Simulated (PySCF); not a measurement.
# Excited-state calculation, with input and output: CH$_{8}$BrNSi$_{2}$

The run: excited-state calculation of CH$_{8}$BrNSi$_{2}$. Method and program: TDDFT OLYP/def2-SVPD, vertical, gas phase, core orbitals frozen in the response (PySCF 2.14.0).

The geometry comes from this level: GFN2-xTB. It belongs to a series of runs on one base structure; here: OLYP/def2-SVPD; 1 states; level_shift 0.1.

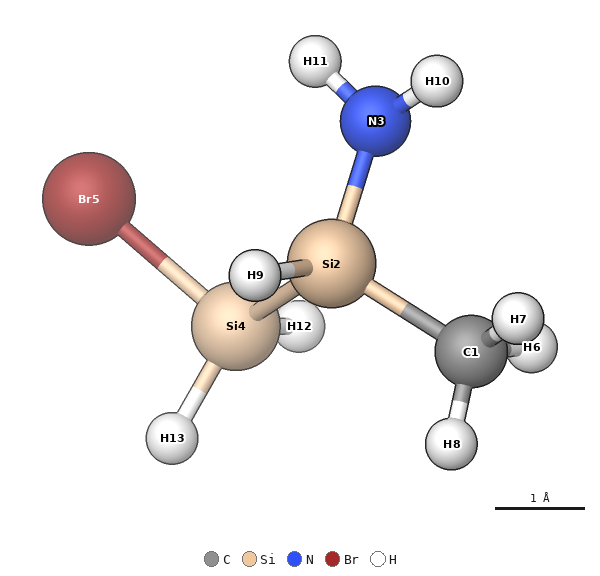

Fig. 1: The structure as given in the input (ball-and-stick view, seen at a tilt; atoms are numbered from 1 in the order of the input). Bond lengths as drawn: Br–Si 2.24 Å, C–H 1.09 Å, C–Si 1.89 Å, H–N 1.01 Å, H–Si 1.46 to 1.48 Å, N–Si 1.72 Å and Si–Si 2.31 Å.

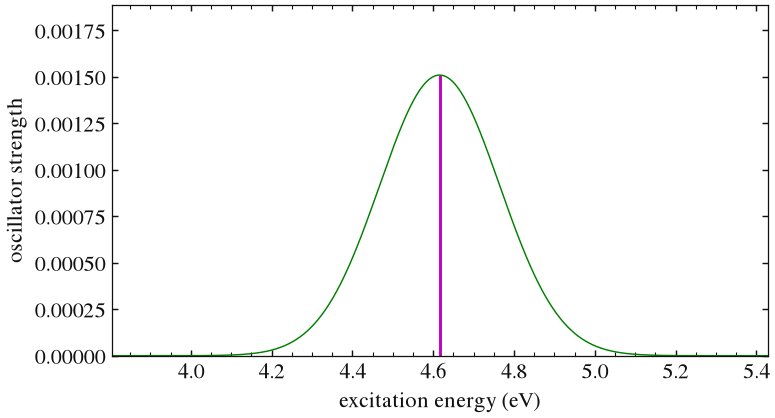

Fig. 2: Computed excitations as sticks (degenerate states added up, dark ones marked on the axis), with a Gaussian envelope of 0.35 eV full width at half maximum, scaled to the tallest. Of the 1 states the lowest lies at 4.62 eV (f = 0.002); the strongest line is at 4.62 eV, or 269 nm (f = 0.002).

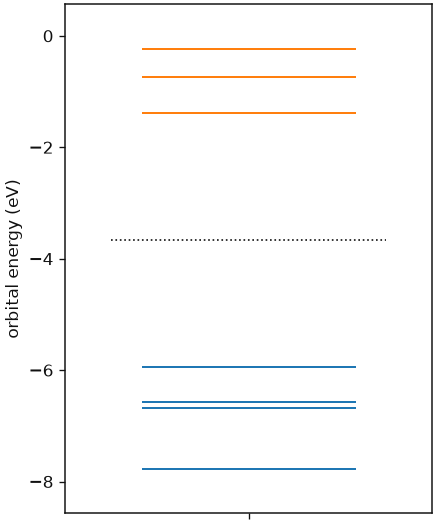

Fig. 3: Orbital energies near the frontier; the dotted line parts filled from empty levels, and levels within 0.02 eV of each other stand side by side. Highest filled −5.94 eV, lowest empty −1.39 eV, 4.55 eV apart.

These pictures come from the run below.

**Input**
```
{"job": {"kind": "uv", "xc": "OLYP", "basis": "def2-SVPD", "nstates": 1, "ntriplets": 2, "tda": false, "scf": {"level_shift": 0.1}}, "charge": 0, "multiplicity": 1}
C     -1.724430     0.504068    -0.614249
Si    -0.338135    -0.382362     0.320069
N      0.291961    -1.573894    -0.752549
Si     1.441879     1.029557     0.719887
Br     3.127827    -0.197094     1.537943
H     -1.374778     0.923013    -1.552874
H     -2.535939    -0.179137    -0.843093
H     -2.139381     1.314319    -0.022773
H     -0.901860    -0.912016     1.582188
H     -0.335605    -2.170908    -1.267375
H      1.117984    -2.091305    -0.495080
H      2.097022     1.704001    -0.400275
H      1.269066     2.032246     1.770453
```

The first line tells a small driver script what to run in PySCF; the rest is the geometry in Å.

Command:
```bash
OMP_NUM_THREADS=1 python <driver script> task.json out
```

**What the program printed**
```
final grid: 102104 points
cycle   1  E = -3250.9299217912  dE = -9.137e-01  |g| = 5.590e-01  |ddm| = 4.535e+00
cycle   2  E = -3250.8641760039  dE =  6.575e-02  |g| = 7.806e-01  |ddm| = 1.733e+00
cycle   3  E = -3251.0081051307  dE = -1.439e-01  |g| = 1.096e-01  |ddm| = 8.215e-01
cycle   4  E = -3251.0118533836  dE = -3.748e-03  |g| = 3.080e-02  |ddm| = 1.838e-01
cycle   5  E = -3251.0120780973  dE = -2.247e-04  |g| = 5.471e-03  |ddm| = 5.117e-02
cycle   6  E = -3251.0120861353  dE = -8.038e-06  |g| = 2.106e-03  |ddm| = 1.624e-02
cycle   7  E = -3251.0120872050  dE = -1.070e-06  |g| = 8.396e-04  |ddm| = 4.626e-03
cycle   8  E = -3251.0120873482  dE = -1.432e-07  |g| = 1.671e-04  |ddm| = 1.509e-03
cycle   9  E = -3251.0120873567  dE = -8.456e-09  |g| = 2.322e-05  |ddm| = 4.047e-04
cycle  10  E = -3251.0120873568  dE = -1.492e-10  |g| = 6.360e-06  |ddm| = 8.162e-05
level shift removed, Fock matrix diagonalised once more
converged SCF energy = -3251.0120873568

Static polarisability (au): isotropic 100.409, principal 84.100 94.258 122.869

Singlet excitations
state   eV       nm        f      main configurations
  1   4.6161    268.6   0.00151   H->L 0.99

Triplet excitations (Tamm-Dancoff, eV): 4.4248 5.0252
```

**Summary**

- outcome: converged
- total energy: −3251.012087 hartree
- HOMO: −5.94 eV
- LUMO: −1.39 eV
- dipole moment: 2.64 D
- mean polarisability: 100.41 a.u.
- lowest singlet excitation: 4.62 eV
- hardware: 1 CPU thread, shared host
- wall time: 29 s
- peak memory: 0.62 GiB

Settings chosen away from the usual ones: OLYP/def2-SVPD; 1 states; level_shift 0.1. Spin–orbit coupling is left out, which matters for the heavy atoms.

Hardware used: one thread of Intel Xeon Platinum 8488C. The machine was shared with other jobs.
